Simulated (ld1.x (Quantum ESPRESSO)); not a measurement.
# Ba: an input that ld1.x accepts and what odd changes do to it

A potential is built and tested first. Its input is then changed in one place at a time, on purpose and often against sense, to learn how the program reacts.

Method: ld1.x (Quantum ESPRESSO) 7.5, BLYP, scalar-relativistic.

11 further runs of the same task are left out: 9 that didn't finish, 2 set aside as unsound or not needed.

### Step 1. Settings

Typed settings, in words:

```json
{
  "element": "barium (Ba, Z = 56)",
  "type": "PAW",
  "frozen core": "[Kr] 4d10",
  "valence charge": "10",
  "reference configuration": "5s2 5p6 5d0 6s0.5 6p0 (charge +1.5)",
  "partial waves": "5s (bound): rcut 2.25, rcutus 2.60 bohr; 6s (bound): rcut 2.25, rcutus 2.60 bohr; 5p (bound): rcut 2.80, rcutus 3.15 bohr; 6p (bound, empty): rcut 2.80, rcutus 3.15 bohr; 5d (bound, empty): rcut 3.90, rcutus 4.70 bohr; 5d channel at -0.3 Ry: rcut 3.90, rcutus 4.70 bohr",
  "local potential": "all-electron potential smoothed inside 3.50 bohr (lloc = -1)",
  "core correction": "Bessel-smoothed model core inside 2.65 bohr",
  "augmentation charge": "PSQ, inside the norm-conserving radii"
}
```

### Step 2. The unchanged input

The input, Ba.in:

```
 &input
   title='Ba', zed=56., rel=1, dft='BLYP', iswitch=3,
   config='[Xe] 5d0 6s0.5 6p0',
   nld=3, rlderiv=5.10, eminld=-5.0, emaxld=5.0, deld=0.02
 /
 &inputp
   pseudotype=3, lpaw=.true., tm=.true., lloc=-1, rcloc=3.50,
   nlcc=.true., new_core_ps=.true., rcore=2.65,
   which_augfun='PSQ', rmatch_augfun_nc=.true.,
   file_pseudopw='Ba.UPF', file_wfcaegen='ae.wfc', file_wfcncgen='nc.wfc', file_beta='beta', file_chi='chi', file_wfcusgen='us.wfc'
 /
6
5S  1  0   2.00   0.00  2.25  2.60  0.0
6S  2  0   0.50   0.00  2.25  2.60  0.0
5P  2  1   6.00   0.00  2.80  3.15  0.0
6P  3  1   0.00   0.00  2.80  3.15  0.0
5D  3  2   0.00   0.00  3.90  4.70  0.0
5D  3  2   0.00  -0.30  3.90  4.70  0.0
 &test
   configts(1)='5s2 5p6 5d0 6s0.5 6p0'
 /
```

The run is started by

```sh
$ ld1.x < Ba.in > Ba.out
```

The output, Ba.out (without the banner and most projector matrices):

```text
     Program LD1 v.7.5
     --------------------------- All-electron run ----------------------------

     Ba
     scalar relativistic calculation

     atomic number is 56.00
     dft =BLYP   lsd =0 sic =0 latt =0  beta=0.20 tr2=1.0E-14
     Exchange-correlation= BLYP
                           (   1   3   1   3   0   0   0)
     mesh =1251 r(mesh) =  99.44933 a.u. xmin = -7.00 dx = 0.01250
     1 Ry =  13.60569312 eV, c = 137.03599908

     n l     nl                  e(Ry)          e(Ha)          e(eV)
     1 0     1S 1( 2.00)     -2739.6150     -1369.8075    -37274.3610
     2 0     2S 1( 2.00)      -433.5712      -216.7856     -5899.0362
     2 1     2P 1( 6.00)      -388.8734      -194.4367     -5290.8923
     3 0     3S 1( 2.00)       -92.0121       -46.0060     -1251.8882
     3 1     3P 1( 6.00)       -77.6860       -38.8430     -1056.9721
     4 0     4S 1( 2.00)       -18.5599        -9.2800      -252.5210
     4 1     4P 1( 6.00)       -13.9389        -6.9694      -189.6483
     3 2     3D 1(10.00)       -56.8745       -28.4372      -773.8163
     5 0     5S 1( 2.00)        -3.1126        -1.5563       -42.3494
     5 1     5P 1( 6.00)        -2.0062        -1.0031       -27.2959
     4 2     4D 1(10.00)        -7.2322        -3.6161       -98.3987
     5 2     5D 1( 0.00)        -0.7227        -0.3614        -9.8329
     6 0     6S 1( 0.50)        -0.7389        -0.3695       -10.0536
     6 1     6P 1( 0.00)        -0.5214        -0.2607        -7.0947

     final scf error:  9.8E-15 reached in  22 iterations

     Etot =  -16271.860402 Ry,   -8135.930201 Ha, -221389.939170 eV

     Ekin =   17179.030636 Ry,    8589.515318 Ha,  233732.618985 eV
     Encl =  -39336.316932 Ry,  -19668.158466 Ha, -535197.856768 eV
     Eh   =    6281.378626 Ry,    3140.689313 Ha,   85462.509973 eV
     Exc  =    -395.952732 Ry,    -197.976366 Ha,   -5387.211360 eV

     normalization and overlap integrals

     s(1S/1S) =  1.000000  <r> =   0.0256  <r2> =    0.0009  r(max) =   0.0164
     s(2S/2S) =  1.000000  <r> =   0.1097  <r2> =    0.0142  r(max) =   0.0930
     s(2P/2P) =  1.000000  <r> =   0.0962  <r2> =    0.0113  r(max) =   0.0742
     s(3S/3S) =  1.000000  <r> =   0.2920  <r2> =    0.0974  r(max) =   0.2657
     s(3P/3P) =  1.000000  <r> =   0.2900  <r2> =    0.0975  r(max) =   0.2591
     s(4S/4S) =  1.000000  <r> =   0.6739  <r2> =    0.5124  r(max) =   0.6217
     s(4P/4P) =  1.000000  <r> =   0.7156  <r2> =    0.5824  r(max) =   0.6535
     s(3D/3D) =  1.000000  <r> =   0.2666  <r2> =    0.0839  r(max) =   0.2148
     s(5S/5S) =  1.000000  <r> =   1.6332  <r2> =    2.9984  r(max) =   1.4728
     s(5P/5P) =  1.000000  <r> =   1.9075  <r2> =    4.1235  r(max) =   1.6689
     s(4D/4D) =  1.000000  <r> =   0.8005  <r2> =    0.7446  r(max) =   0.6957
     s(5D/5D) =  1.000000  <r> =   2.9819  <r2> =   10.3578  r(max) =   2.3980
     s(6S/6S) =  1.000000  <r> =   4.1226  <r2> =   18.9826  r(max) =   3.7141
     s(6P/6P) =  1.000000  <r> =   5.0445  <r2> =   28.4655  r(max) =   4.5365

     ------------------------ End of All-electron run ------------------------

     --------------------- Generating PAW atomic setup --------------------

      Generating local potential from pseudized AE potential:
      Matching radius rcloc =   3.5000

      Local pseudo, rcloc= 3.489 Estimated cut-off energy=     1.89 Ry

      Computing core charge for nlcc:

       r > 2.65 : true rho core
      Core charge pseudized with two Bessel functions
      Integrated core pseudo-charge :   0.21
      Wfc-us  5S rcutus= 2.585  Estimated cut-off energy=     8.24 Ry
      Wfc-us  6S rcutus= 2.585  Estimated cut-off energy=    16.65 Ry
      Wfc-us  5P rcutus= 3.157  Estimated cut-off energy=     8.67 Ry
      Wfc-us  6P rcutus= 3.157  Estimated cut-off energy=    16.29 Ry
      Wfc-us  5D rcutus= 4.710  Estimated cut-off energy=     5.42 Ry
      Wfc-us  5D rcutus= 4.710  Estimated cut-off energy=     9.61 Ry

     Required augmentation: PSQ   radius:    4.700000
      Problem with multipole  5  2:  5  2 l3=  4      0.0000289
      Problem with multipole  5  2:  6  2 l3=  4     -0.0000434
      Problem with multipole  6  2:  6  2 l3=  2     -0.0052079
      Problem with multipole  6  2:  6  2 l3=  4      0.0000641

     Q pseudized with Bessel functions
     Expected ecutrho=      73.0777 due to l1=  0   l2=  2

     Estimated PAW energy = -436.761926 Ryd

     The PAW screened D coefficients
     0.55206     0.63657     0.00000     0.00000     0.00000     0.00000
     0.63657     0.25411     0.00000     0.00000     0.00000     0.00000
     0.00000     0.00000    -1.03134     0.04339     0.00000     0.00000
     0.00000     0.00000     0.04339    -0.23162     0.00000     0.00000
     0.00000     0.00000     0.00000     0.00000    -0.39897    -0.00078
     0.00000     0.00000     0.00000     0.00000    -0.00078    -0.19474

     The PAW descreened D coefficients (US)
    -1.23256    -0.65361     0.00000     0.00000     0.00000     0.00000
    -0.65361    -0.54571     0.00000     0.00000     0.00000     0.00000
     0.00000     0.00000     0.19870    -0.59313     0.00000     0.00000
     0.00000     0.00000    -0.59313    -1.58844     0.00000     0.00000
     0.00000     0.00000     0.00000     0.00000     0.74720     0.44421
     0.00000     0.00000     0.00000     0.00000     0.44421    -7.66838

     ------------------- End of pseudopotential generation -------------------

     [... the all-electron block is printed once more ...]


     Computing logarithmic derivative in   5.10856
     Message from routine run_pseudo:
     Warning: convergence not achieved
     Computing logarithmic derivative in   5.10856
     Computing the partial wave expansion
     R is outside the sphere for l=    0 j= 0.00
     R is outside the sphere for l=    0 j= 0.00
     R is outside the sphere for l=    1 j= 0.00
     R is outside the sphere for l=    1 j= 0.00
     R is outside the sphere for l=    2 j= 0.00
     R is outside the sphere for l=    2 j= 0.00

     ---------------------- Testing the pseudopotential ----------------------

     Ba
     scalar relativistic calculation

     atomic number is 56.00   valence charge is 10.00
     dft = SLA  LYP  B88  BLYP   lsd =0 sic =0 latt =0  beta=0.20 tr2=1.0E-14
     mesh =1251 r(mesh) =  99.44933 xmin = -7.00 dx = 0.01250

     n l     nl             e AE (Ry)        e PS (Ry)    De AE-PS (Ry)
     1 0     5S   1( 2.00)       -3.11263       -3.11262       -0.00001
     2 1     5P   1( 6.00)       -2.00621       -2.00621       -0.00001
     3 2     5D   1( 0.00)       -0.72270       -0.72270       -0.00001
     2 0     6S   1( 0.50)       -0.73893       -0.73893       -0.00000
     3 1     6P   1( 0.00)       -0.52145       -0.52145       -0.00000

     eps = 6.6E-10  iter =201

     Etot =  -16271.860402 Ry,   -8135.930201 Ha, -221389.939170 eV
     Etotps =  -436.761925 Ry,    -218.380963 Ha,   -5942.448724 eV

     Ekin =      88.947529 Ry,      44.473764 Ha,    1210.192782 eV
     Encl =    -163.308914 Ry,     -81.654457 Ha,   -2221.930964 eV
     Ehrt =      33.552220 Ry,      16.776110 Ha,     456.501210 eV
     Ecxc =    -395.952761 Ry,    -197.976380 Ha,   -5387.211751 eV
     (Ecc =      -0.078416 Ry,      -0.039208 Ha,      -1.066898 eV)

     ---------------------- End of pseudopotential test ----------------------
```

It took 11 s on 1 thread, shared host. This counts the later configuration tests of the new file too.

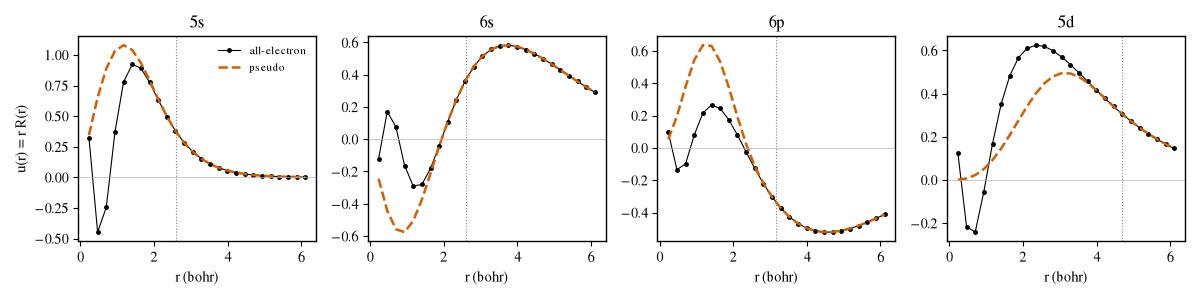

Bound waves of the atom and their pseudo partners (5s, 6s, 6p, 5d), with the matching radii dotted. The curves join 26 sampled radii, too few to resolve the innermost nodes.

(Part 1 of 2 ends here.)
